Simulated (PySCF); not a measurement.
## Electronic structure of C4H11OP in real space

```xyz
17

C    -2.1542    0.6618    0.1794
C    -1.5302   -0.7198    0.0567
C    -0.0772   -0.7135    0.5116
P     0.9168    0.3840   -0.5704
C     2.6619    0.0622   -0.1344
O     0.6290    0.2514   -2.0000
H    -2.0953    1.0261    1.2039
H    -3.1996    0.6377   -0.1197
H    -1.6266    1.3578   -0.4726
H    -2.0986   -1.4445    0.6455
H    -1.5594   -1.0318   -0.9897
H     0.3546   -1.7150    0.4119
H     0.0161   -0.3976    1.5513
H     0.7198    1.6703   -0.0659
H     2.8518    0.2004    0.9255
H     3.2821    0.7423   -0.7160
H     2.9021   -0.9596   -0.4269
```

Geometry: GFN2-xTB.

All numbers below come from PBE0/def2-SVPD, SCF density, gas phase (PySCF 2.14.0).

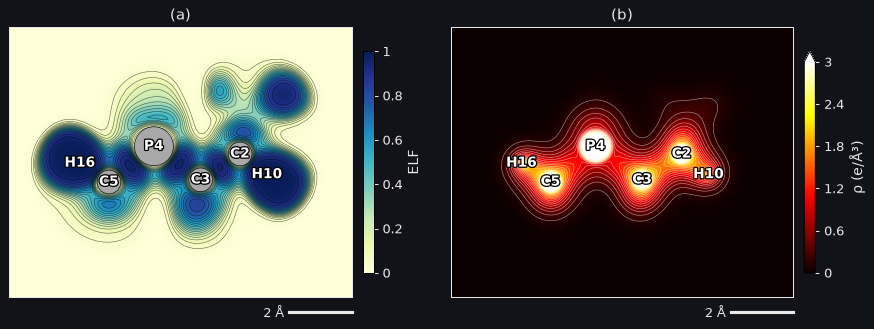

Figure 1. (a) electron localisation function; (b) total electron density on the plane of atoms P4, C5 and H16. Grey discs cover the atomic cores in the ELF map.

> Read the bonding off the picture.

- The plane passes through C, P and H nuclei.
- C–C (1.52 Å): ρ is about 1.6 e/Å³ halfway; the ELF peaks at about 0.95 between the atoms, as expected for a shared electron pair.
- C–P (1.83 Å): the density is about 1.2 e/Å³ at the midpoint; the ELF peaks at about 0.95 between the atoms; localised, covalent bonding.
- C–H (1.09 Å): the density is about 1.9 e/Å³ at the midpoint; the ELF climbs to about 1 towards the hydrogen, as it does in any bond to H; a covalent bond by its length.

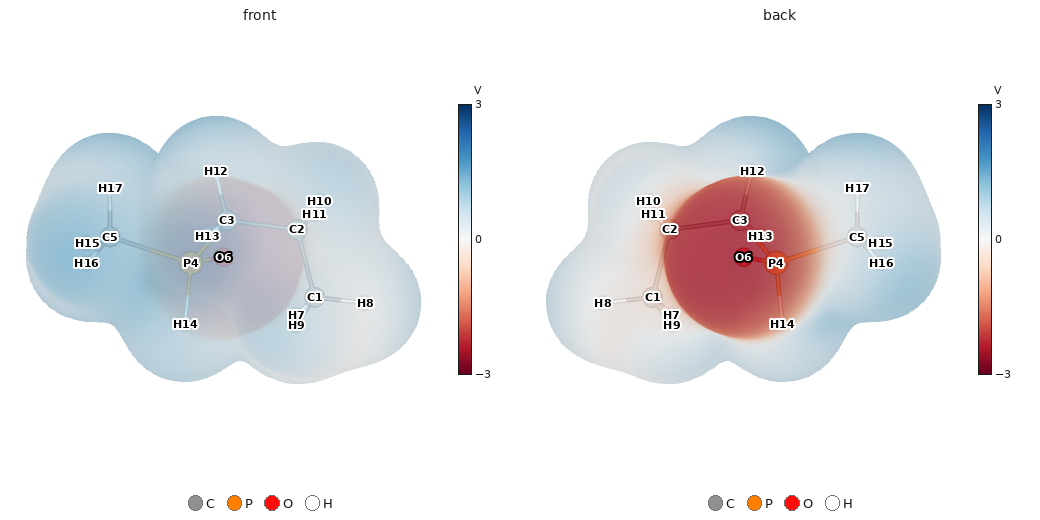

Figure 2. The molecular electrostatic potential painted on the density surface at 0.002 e/bohr³, seen from the front and from behind; the colour scale runs from red (negative) to blue (positive).

> Where is the surface potential most negative and most positive?

The most negative region (about −2.4 V) lies over O6, the most positive (about +1.2 V) over P4 and H15. O6 is a likely acceptor of a hydrogen bond.

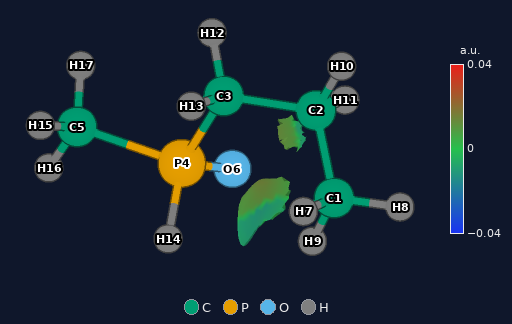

Figure 3. Non-covalent interaction (NCI) plot: the surface where the reduced density gradient is 0.5, for densities under 0.05 a.u., coloured by sign(λ₂)ρ; seen at a tilt.

> What holds or crowds the atoms apart from the covalent bonds?

- Near H9, H14 and P4: mostly steric crowding (olive to red)
- Near H11, O6 and C2: mostly steric crowding (olive to red)

Timing: the TDDFT PBE0/def2-SVPD run behind this (17 atoms in its input) took 1.9 min on one thread (processor not recorded).
